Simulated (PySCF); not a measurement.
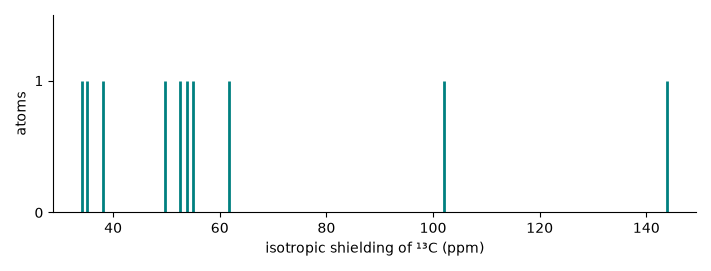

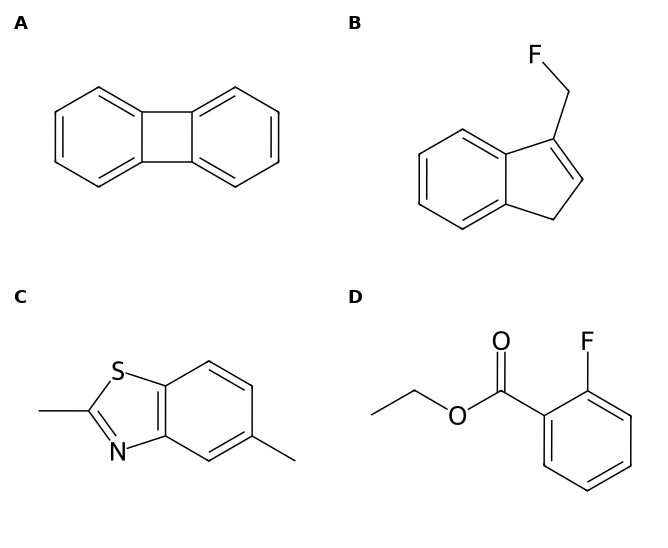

The sticks are computed shieldings of one of the molecules, for one fixed geometry (PBE0-D3(BJ)/def2-SVP) with near-equal lines merged to their mean. Low shielding means a high chemical shift. Method: GIAO PBE0/pcSseg-1 NMR shielding, non-relativistic, gas phase (PySCF 2.14.0).

Question: Match the spectrum to a structure.

Answer: B, `FCC1=CCc2ccccc21`. Its 10 C atoms give lines at 34.2, 35.0, 38.2, 49.6, 52.6, 53.9, 55.1, 61.7, 102.1, 143.9 ppm.

Run times: 4 timed runs behind this (PBE0/pcSseg-1 NMR shielding) took 32 to 62 s of wall time each, on 1 to 2 threads of various AMD EPYC, Arm Neoverse and Intel Xeon processors. Shared hosts.
